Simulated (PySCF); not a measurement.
C4H9NSSi: excited-state calculation

- system: C4H9NSSi
- method: TDDFT PBE0/def2-SVPD, vertical, gas phase, core orbitals frozen in the response (PySCF 2.14.0)

The geometry comes from this level: GFN2-xTB.

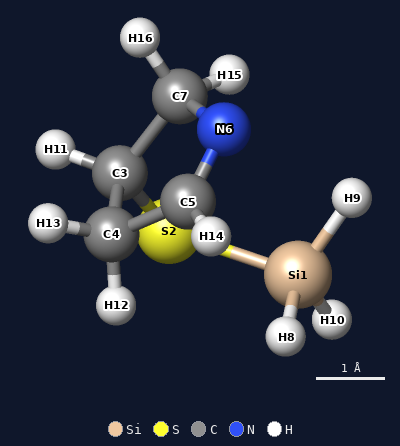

The input geometry (ball-and-stick view, seen at a tilt; atoms are numbered from 1 in the order of the input).

Input file
```
{"job": {"kind": "uv", "xc": "PBE0", "basis": "def2-SVPD", "nstates": 6, "ntriplets": 2}, "charge": 0, "multiplicity": 1}
Si     2.192461    -0.185768     0.792415
S      1.337158    -0.536561    -1.143825
C     -0.441708    -0.141877    -0.937633
C     -1.109356    -1.008784     0.132746
C     -1.208901    -0.034105     1.271501
N     -0.975940     1.170968     0.988141
C     -0.664667     1.291452    -0.413954
H      1.570610    -1.089173     1.755316
H      1.999726     1.203597     1.178518
H      3.582427    -0.524969     0.545607
H     -0.856576    -0.291957    -1.932290
H     -0.538412    -1.902995     0.382017
H     -2.111076    -1.320872    -0.175512
H     -1.476105    -0.327388     2.273911
H      0.205363     1.935394    -0.549170
H     -1.512604     1.771982    -0.911716
```

The first line tells a small driver script what to run in PySCF; the rest is the geometry in Å.

Machine: 1 CPU thread, shared host.

Launched with:
```bash
OMP_NUM_THREADS=1 python <driver script> task.json out
```

Output
```
coarse grid: 14240 points
cycle   1  E = -899.2774330210  dE =  7.948e-01  |g| = 3.237e-01  |ddm| = 6.082e+00
cycle   2  E = -899.2584721373  dE =  1.896e-02  |g| = 4.529e-01  |ddm| = 2.150e+00
cycle   3  E = -899.3063886878  dE = -4.792e-02  |g| = 9.928e-02  |ddm| = 1.289e+00
cycle   4  E = -899.3084014405  dE = -2.013e-03  |g| = 3.374e-02  |ddm| = 2.075e-01
cycle   5  E = -899.3086920210  dE = -2.906e-04  |g| = 4.821e-03  |ddm| = 8.019e-02
cycle   6  E = -899.3086981763  dE = -6.155e-06  |g| = 1.353e-03  |ddm| = 1.761e-02
final grid: 127848 points
cycle   7  E = -899.4088419015  dE = -4.327e-05  |g| = 7.509e-03  |ddm| = 1.491e-01
cycle   8  E = -899.4088292961  dE =  1.261e-05  |g| = 1.016e-02  |ddm| = 3.585e-02
cycle   9  E = -899.4088566452  dE = -2.735e-05  |g| = 8.808e-04  |ddm| = 2.183e-02
cycle  10  E = -899.4088568312  dE = -1.860e-07  |g| = 3.524e-04  |ddm| = 2.866e-03
cycle  11  E = -899.4088568588  dE = -2.768e-08  |g| = 1.149e-04  |ddm| = 8.513e-04
cycle  12  E = -899.4088568615  dE = -2.643e-09  |g| = 5.169e-05  |ddm| = 3.969e-04
cycle  13  E = -899.4088568621  dE = -6.200e-10  |g| = 6.093e-06  |ddm| = 1.180e-04
```

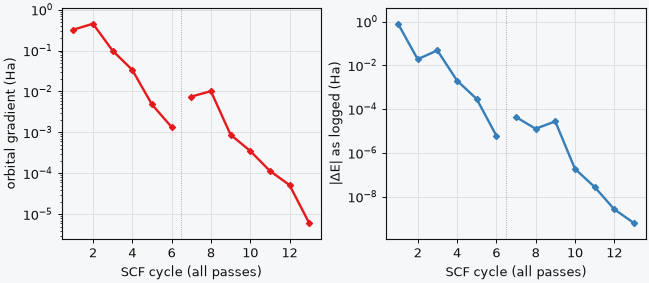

Convergence of the self-consistent field: orbital gradient and size of the energy change against the SCF cycle. The dotted line marks the change from a coarse to the final integration grid. The first 6 cycles use a coarse grid, the final grid takes over at cycle 7, and the field converges after 13 cycles in all.

```
converged SCF energy = -899.4088568621

Static polarisability (au): isotropic 96.412, principal 90.268 95.384 103.583

Singlet excitations
state   eV       nm        f      main configurations
  1   5.2379    236.7   0.00205   H->L 0.61, H-1->L 0.36
  2   5.6039    221.2   0.01112   H->L+1 0.82
  3   5.8335    212.5   0.01448   H-1->L 0.57, H->L 0.36
  4   5.9901    207.0   0.00437   H->L+3 0.56, H->L+2 0.27, H->L+1 0.12
  5   6.3244    196.0   0.00215   H->L+2 0.68, H->L+3 0.30
  6   6.5844    188.3   0.00050   H->L+4 0.91

Triplet excitations (Tamm-Dancoff, eV): 4.4791 4.8637
```

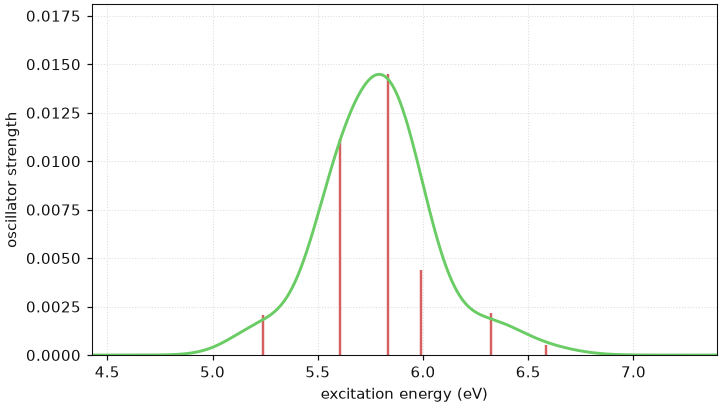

Computed excitations as sticks (degenerate states added up, dark ones marked on the axis), with a Gaussian envelope of 0.35 eV full width at half maximum, scaled to the tallest. Of the 6 states the lowest lies at 5.24 eV (f = 0.002); the strongest line is at 5.83 eV, or 213 nm (f = 0.014).

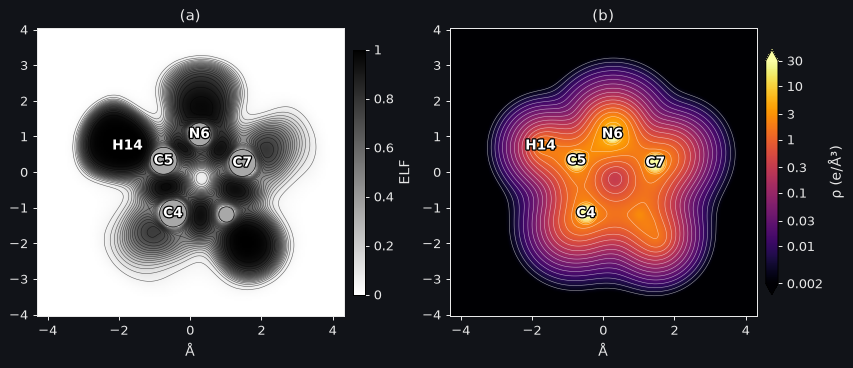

(a) electron localisation function; (b) total electron density on the plane of atoms C4, C5 and N6. Grey discs, where drawn, cover atomic cores. Atoms in the plane: C, N and H. C–H (1.08 Å): ρ is about 2.1 e/Å³ halfway; the ELF climbs to about 1 towards the hydrogen, as it does in any bond to H; a covalent bond by its length.

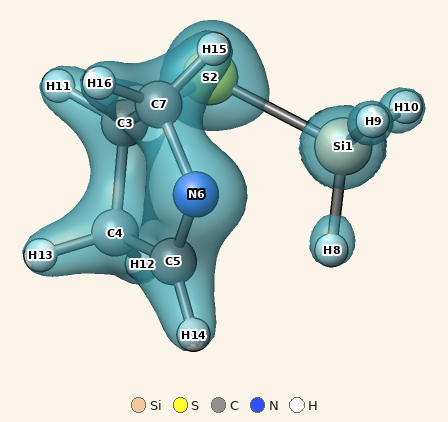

Isosurface of the electron density at 1 e/Å³ (cyan), seen at a tilt. At this value the surface falls into five separate pieces. It is pinched off along the Si–S (2.15 Å) contacts. On the grid the lowest density along these lines, outside the cores, is 2.7 e/Å³ (C–N, 1.26 Å), 1.7 e/Å³ (C–C, 1.50 Å), 1.2 e/Å³ (C–S, 1.83 Å) and 0.62 e/Å³ (Si–S, 2.15 Å).

Results in brief

- outcome: converged
- total energy: −899.408857 hartree
- HOMO: −6.86 eV
- LUMO: −0.30 eV
- dipole moment: 1.72 D
- mean polarisability: 96.41 a.u.
- lowest singlet excitation: 5.24 eV
- wall time: 38 s
- peak memory: 0.88 GiB

Hardware: one thread of Arm Neoverse V2. The machine was shared with other jobs.
